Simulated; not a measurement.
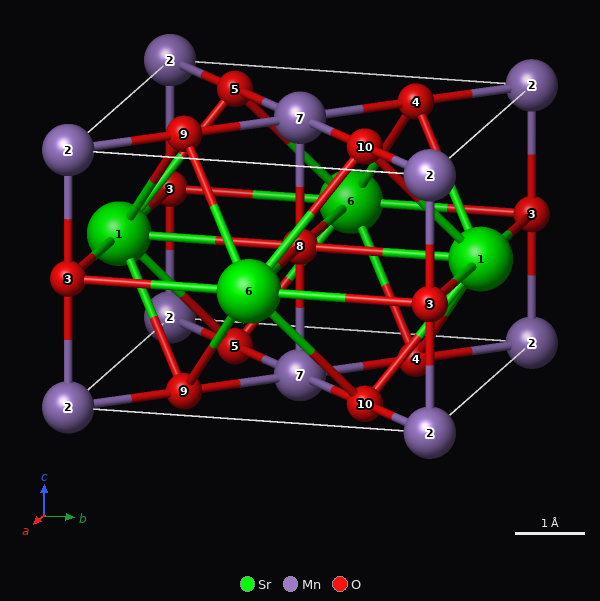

Figure 1. The structure (ball-and-stick view of the cell of the calculation, seen slightly off an axis; atoms are numbered from 1 in the order of the input).

# Single-point calculation of SrMnO$_{3}$ (part 1 of 2)

System: SrMnO$_{3}$ (Pm-3m, 10 atoms in the cell).
Method: DFT PBE+U, scalar-relativistic, plane waves, PAW, Ueff = 3.9 eV on Mn d, spin-polarised.

Figures and captions count atoms from 1; the log counts them from 0 in places.

## Input file
```yaml
crystal:
  lattice:
    - [0.0, 3.8766560882, 3.8766560882]
    - [0.0, -3.8766560882, 3.8766560882]
    - [3.8766560882, 0.0, 0.0]
  atoms:
    - { symbol: Sr, position: [0.5, 0.0, 0.5] }
    - { symbol: Mn, position: [0.0, 0.0, 0.0], spin: 3.0 }
    - { symbol: O, position: [0.0, 0.0, 0.5] }
    - { symbol: O, position: [0.25, -0.25, 0.0] }
    - { symbol: O, position: [0.25, 0.25, 0.0] }
    - { symbol: Sr, position: [1.0, 0.5, 0.5] }
    - { symbol: Mn, position: [0.5, 0.5, 0.0], spin: 3.0 }
    - { symbol: O, position: [0.5, 0.5, 0.5] }
    - { symbol: O, position: [0.75, 0.25, 0.0] }
    - { symbol: O, position: [0.75, 0.75, 0.0] }
basis:
  ecutwfc: 420
  ecutrho_ratio: 4
kpoints:
  mp_grid: { grid: [3, 3, 4] }
hamiltonian:
  xc: pbe
  hubbard: { sites: [{ species: Mn, l: d, u_eff: 3.9 }] }
scf:
  occupations: { method: gaussian, width: 0.05 }
output:
  forces: true
  stress: true
  eigenvalues: true
  populations: true
  hubbard: { sites: [{ species: Mn, l: d }] }
magnetization:
  spin_polarized: true
```

Hardware: 4 threads of Intel Xeon @ 2.50GHz (Skylake/Cascade Lake), 64 GiB of memory available, shared host.

Run as:
```bash
dft run input.yaml --threads 4 --pin off --max-ram 10240MiB --backend cpu --events-out ev --progress --plain --runs-dir out
```

## What the program printed
```
Sr: projections on atomic orbitals take those of the free atom [Ar 3d10] 4s2 4p6 5s2, of charge +0.00 (hamiltonian.pseudopotentials.projection_atoms); the dataset's partial waves leave at most 2.8e-6 of an orbital's norm unspanned inside its sphere
Mn: projections on atomic orbitals take those of the free atom [Ne] 3s2 3p6 3d5 4s2, of charge +0.00 (hamiltonian.pseudopotentials.projection_atoms); the dataset's partial waves leave at most 9.0e-7 of an orbital's norm unspanned inside its sphere
O: projections on atomic orbitals take those of the free atom [He] 2s2 2p4, of charge +0.00 (hamiltonian.pseudopotentials.projection_atoms); the dataset's partial waves leave at most 1.9e-8 of an orbital's norm unspanned inside its sphere
Engine: dft, x86_64-unknown-linux-gnu
Pseudopotentials: kind: paw
Pseudopotential: Sr, paw, valence charge 10, recommended cutoff 420 eV (normal), Sr.paw
Pseudopotential: Mn, paw, valence charge 15, recommended cutoff 420 eV (normal), Mn.paw
Pseudopotential: O, paw, valence charge 6, recommended cutoff 420 eV (normal), O.paw
Functional definition: PBE
  parameter kappa = 0.804
  parameter beta = 0.06672455060314922
  exchange = pbe_x(kappa = kappa, mu = beta*pi^2/3)
  correlation = pbe_c(beta = beta)
Crystal: 10 atoms, lattice volume = 116.520 Å³
Basis set: ecut = 420 eV, 2273 PW (Γ), exchange–correlation on 80×80×54 points (8 copies of the dense FFT grid, shifted against one another)
Bands: 56, of which v1, the nominal top of the filled ones, is band 43 counted from 1 (42 counted from 0)
Symmetry: 32 space group operations
Space group: Pm-3m (ITA 221), of the structure as read, at distance tolerance 4.9e-5 Å
Magnetic group: BNS 221.92 (UNI 1594), of the structure as read, at distance tolerance 4.9e-5 Å
k-points: 9 of 36
Non-local potential: Sr, projectors of the file, l = 0: 3, l = 1: 2, l = 2: 2
Non-local potential: Mn, projectors of the file, l = 0: 3, l = 1: 2, l = 2: 3, l = 3: 1
Non-local potential: O, projectors of the file, l = 0: 2, l = 1: 2, l = 2: 1
PAW form: soft (Blöchl's): semilocal exchange-correlation on the pseudo side does not see the compensation charge
PAW one-centre angular grid: Sr, 110 points (default); XC on 64 Gauss nodes
PAW one-centre angular grid: Mn, 590 points (default); XC on 64 Gauss nodes
PAW one-centre angular grid: O, 110 points (default); XC on 64 Gauss nodes
Initial density: superposition of atomic densities (chi_scale 0.1, normalization cell, long waves kept (reshape's long-wave potential 0.00 eV rms))
Starting moments: Σ|m| = 6 μB on 2 of 10 sites
Initial wavefunctions: pseudopotential atomic-orbital guess
Functional: x = pbe(κ = 0.804, μ = 0.2195149727645171), c = pbe(β = 0.06672455060314922)
SCF iter   1: F=—  HF=-18293.339294 eV  |F-HF|=—  |Δ(HF+E_count)|=         —  Δρ=9.83e-2 (↑9.83e-2 ↓4.24e-2)  dr2=1.65e1  dr2_m=1.80e0  M=6.912 μB ∫|m|=7.719 μB  β_m=1.00  ethr=3.10e-3  ⟨swp⟩=8.2  Hψ=4421  notcnv=0  defer=3
preconditioner: auto → Kerker (q_TF=auto, 2.594 Å⁻¹)  [metal: Δε(μ)=0.022 eV  Ē_g=12.193 eV  σ=0.050 eV  W_gap=0.24  n_scr=38 (ndim 8)  ℏωp=27.9 eV  f_vac=0.000  D(μ)=4.34/eV (n_scr^D=38)]
spin=Collinear: Kerker preconditioning applied to the charge; magnetization (m = ρ↑ − ρ↓) channel mixes plain (no charge-response kernel on spin).
SCF iter   2: F=—  HF=-18291.774276 eV  |F-HF|=—  |Δ(HF+E_count)|=    1.57e0  Δρ=3.19e-2 (↑3.19e-2 ↓2.43e-2)  dr2=2.95e0  dr2_m=1.15e-1  M=6.255 μB ∫|m|=7.427 μB  β_m=0.30  ethr=3.10e-3  ⟨swp⟩=3.1  Hψ=2206  notcnv=0  defer=112
SCF iter   3: F=—  HF=-18292.371223 eV  |F-HF|=—  |Δ(HF+E_count)|=   5.97e-1  Δρ=1.88e-2 (↑1.88e-2 ↓1.57e-2)  dr2=1.17e0  dr2_m=4.79e-2  M=6.569 μB ∫|m|=7.639 μB  β_m=1.00  ethr=3.10e-3  ⟨swp⟩=2.1  Hψ=1316  notcnv=0  defer=105
SCF iter   4: F=—  HF=-18292.562069 eV  |F-HF|=—  |Δ(HF+E_count)|=   1.91e-1  Δρ=1.71e-2 (↑1.71e-2 ↓6.75e-3)  dr2=3.96e-1  dr2_m=4.32e-2  M=6.735 μB ∫|m|=7.803 μB  β_m=1.00  ethr=1.37e-3  ⟨swp⟩=2.9  Hψ=1773  notcnv=0  defer=111
SCF iter   5: F=—  HF=-18292.689331 eV  |F-HF|=—  |Δ(HF+E_count)|=   1.27e-1  Δρ=6.43e-3 (↑6.43e-3 ↓5.57e-3)  dr2=1.12e-1  dr2_m=1.28e-2  M=6.566 μB ∫|m|=7.658 μB  β_m=0.30  ethr=4.61e-4  ⟨swp⟩=2.6  Hψ=1378  notcnv=0  defer=98
SCF iter   6: F=—  HF=-18292.810620 eV  |F-HF|=—  |Δ(HF+E_count)|=   1.21e-1  Δρ=5.10e-3 (↑5.10e-3 ↓2.91e-3)  dr2=3.89e-2  dr2_m=1.03e-2  M=6.562 μB ∫|m|=7.629 μB  β_m=0.30  ethr=1.30e-4  ⟨swp⟩=2.1  Hψ=1476  notcnv=0  defer=98
SCF iter   7: F=—  HF=-18292.874974 eV  |F-HF|=—  |Δ(HF+E_count)|=   6.44e-2  Δρ=4.38e-3 (↑4.38e-3 ↓1.28e-3)  dr2=1.59e-2  dr2_m=7.59e-3  M=6.569 μB ∫|m|=7.606 μB  β_m=0.30  ethr=4.52e-5  ⟨swp⟩=2.1  Hψ=1503  notcnv=0  defer=98
Mixer restart at iter 7: flushing history
spin-set hold released at iteration 7 (site moments contracting): the magnetisation degrees of freedom join the quasi-Newton model from the next iteration; the mixer history was flushed
SCF iter   8: F=—  HF=-18292.902986 eV  |F-HF|=—  |Δ(HF+E_count)|=   2.80e-2  Δρ=2.20e-3 (↑2.20e-3 ↓1.71e-3)  dr2=3.20e-3  dr2_m=3.62e-3  M=6.574 μB ∫|m|=7.597 μB  β_m=0.53  ethr=1.85e-5  ⟨swp⟩=2.0  Hψ=1366  notcnv=0  defer=98
SCF iter   9: F=—  HF=-18292.934513 eV  |F-HF|=—  |Δ(HF+E_count)|=   3.15e-2  Δρ=2.78e-3 (↑2.78e-3 ↓4.87e-4)  dr2=1.00e-2  dr2_m=2.19e-3  M=6.581 μB ∫|m|=7.552 μB  β_m=0.51  ethr=3.72e-6  ⟨swp⟩=2.0  Hψ=1754  notcnv=0  defer=98
SCF iter  10: F=—  HF=-18292.936382 eV  |F-HF|=—  |Δ(HF+E_count)|=   1.87e-3  Δρ=1.09e-3 (↑1.09e-3 ↓7.04e-4)  dr2=9.78e-4  dr2_m=8.00e-4  M=6.588 μB ∫|m|=7.534 μB  β_m=0.75  ethr=3.72e-6  ⟨swp⟩=2.0  Hψ=1859  notcnv=0  defer=98
SCF iter  11: F=—  HF=-18292.937108 eV  |F-HF|=—  |Δ(HF+E_count)|=   7.25e-4  Δρ=4.72e-4 (↑4.72e-4 ↓3.65e-4)  dr2=1.97e-4  dr2_m=1.31e-4  M=6.607 μB ∫|m|=7.508 μB  β_m=0.81  ethr=1.14e-6  ⟨swp⟩=2.1  Hψ=1536  notcnv=0  defer=96
SCF iter  12: F=—  HF=-18292.937223 eV  |F-HF|=—  |Δ(HF+E_count)|=   1.15e-4  Δρ=3.62e-4 (↑3.62e-4 ↓2.61e-4)  dr2=3.02e-4  dr2_m=3.20e-5  M=6.614 μB ∫|m|=7.501 μB  β_m=0.78  ethr=2.29e-7  ⟨swp⟩=2.2  Hψ=1496  notcnv=0  defer=96
SCF iter  13: F=—  HF=-18292.937198 eV  |F-HF|=—  |Δ(HF+E_count)|=   2.49e-5  Δρ=2.09e-4 (↑1.22e-4 ↓2.09e-4)  dr2=4.64e-5  dr2_m=2.10e-5  M=6.621 μB ∫|m|=7.503 μB  β_m=0.88  ethr=2.29e-7  ⟨swp⟩=2.0  Hψ=1449  notcnv=0  defer=96
SCF iter  14: F=—  HF=-18292.937208 eV  |F-HF|=—  |Δ(HF+E_count)|=   1.08e-5  Δρ=1.03e-4 (↑1.03e-4 ↓6.50e-5)  dr2=7.27e-6  dr2_m=5.87e-6  M=6.626 μB ∫|m|=7.504 μB  β_m=0.94  ethr=5.40e-8  ⟨swp⟩=2.0  Hψ=1339  notcnv=0  defer=96
SCF iter  15: F=—  HF=-18292.937215 eV  |F-HF|=—  |Δ(HF+E_count)|=   6.25e-6  Δρ=3.23e-5 (↑3.17e-5 ↓3.23e-5)  dr2=1.18e-6  dr2_m=8.88e-7  M=6.631 μB ∫|m|=7.505 μB  β_m=0.97  ethr=8.45e-9  ⟨swp⟩=2.0  Hψ=1502  notcnv=0  defer=96
SCF iter  16: F=—  HF=-18292.937216 eV  |F-HF|=—  |Δ(HF+E_count)|=   9.99e-7  Δρ=1.48e-5 (↑1.48e-5 ↓1.41e-5)  dr2=6.09e-7  dr2_m=8.85e-8  M=6.634 μB ∫|m|=7.505 μB  β_m=0.99  ethr=1.38e-9  ⟨swp⟩=2.0  Hψ=1524  notcnv=0  defer=96
SCF iter  17: F=—  HF=-18292.937216 eV  |F-HF|=—  |Δ(HF+E_count)|=   5.00e-8  Δρ=9.66e-6 (↑9.66e-6 ↓3.47e-6)  dr2=1.54e-7  dr2_m=1.23e-8  M=6.635 μB ∫|m|=7.505 μB  β_m=0.85  ethr=7.08e-10  ⟨swp⟩=2.1  Hψ=1494  notcnv=0  defer=96
SCF iter  18: F=-18292.937216 eV  HF=-18292.937216 eV  |F-HF|=1.25e-8  |Δ(HF+E_count)|=   1.91e-8  Δρ=2.73e-6 (↑2.73e-6 ↓1.32e-6)  dr2=1.58e-8  dr2_m=6.49e-10  M=6.635 μB ∫|m|=7.505 μB  ethr=1.16e-10  ⟨swp⟩=12.1  Hψ=4313  notcnv=0
SCF 1 converged in 18 iterations: F = -18292.937216 eV  dr2 = 1.58e-8
  greatest PAW one-centre occupation: 1.000 electrons in one spin orbital (limit 2), on the Mn atom at site 6 (counted from 0), in its partial waves of l = 0
```

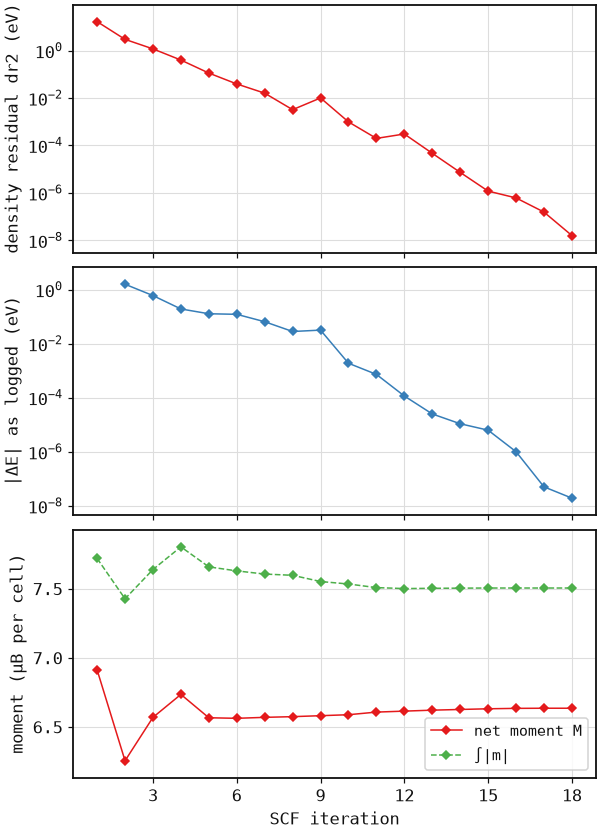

Figure 2. Convergence of the self-consistent field: density residual dr2, size of the energy change and magnetic moment against the SCF iteration. The residual comes down, with one marked jump up, by a factor of about 3, at step 9. The net moment goes from 6.9 to 6.6 μB per cell.

```
WARN: an SCF from antiferromagnetic starting moments (0.00, -3.25, 0.00, 0.00, 0.00, 0.00, 3.25, 0.00, 0.00, 0.00 Bohr magnetons, atom by atom) was not made, by what the run has read of turns of its moments that order reads lower: the deck asks for what bars it, or types moments that do (magnetization.spin_polarized, in the input reference, names some of the keys), or the run goes by scf.lower_state_search: light, the default, which as a rule tries one only behind a close that has lost an order of both signs, or on which an open d or half-filled 4f shell of a PAW file has lost a moment that was set nearer to Hund's than to what is left; or, under a Hubbard U, one that names an f shell that the input leaves bare beside given moments, or a larger moment for a shell of low spin that is given one. standard, with a start from the atoms, tries one behind each close (in a relaxation, ahead of its steps or at their end). To set out from that order, type those moments (crystal.atoms[].spin; where shells were raised to Hund's moment, beside crystal.symmetry.detect: false) under scf.lower_state_search: light. The bands of the close that named these starting moments, or of the one ahead of a search that led to it (under cold or Methfessel-Paxton smearing those of the Gaussian ahead of it) read a cost of -58.65 meV for the turn to them, carried on from a small turn (-58.65 by the pairs of d shells alone)
SCF converged after 18 iterations
Magnetization: 6.6348 μB (46.3174 up, 39.6826 down)
Absolute magnetization: 7.5555 μB (∫|ρ↑−ρ↓|, with the PAW one-centre terms)
Spin contamination: 0.2835 ħ² per cell (⟨S²⟩ above its minimum at these occupations)
Per-site moments (μB) at R_I (Å): [(0.0067550431342066255, 1.130749045921413), (2.9172804614499617, 0.7995603181912501), (-0.017879702262977696, 0.7995603181912501), (-0.013245495991289227, 0.79956031819125), (-0.01324549599128952, 0.7995603181912501), (0.0067550431342066255, 1.130749045921413), (2.9172804614499603, 0.7995603181912498), (-0.017879702262977696, 0.7995603181912501), (-0.013245495991289227, 0.79956031819125), (-0.0132454959912899, 0.7995603181912498)]
Free energy (F): -18292.937216 eV
Harris-Foulkes:  -18292.937216 eV  (|F-HF|=1.25e-8)
Internal energy: -18292.932724 eV  (E = F + TS)
E sigma→0 (E₀):  -18292.934970 eV
```

Time and hardware: the PBE+U single point behind this (10 atoms in its input) took 6.2 s of wall time on 4 threads of Intel Xeon Platinum 8259CL (Skylake/Cascade Lake). The machine was shared with other jobs. The program was a development build.
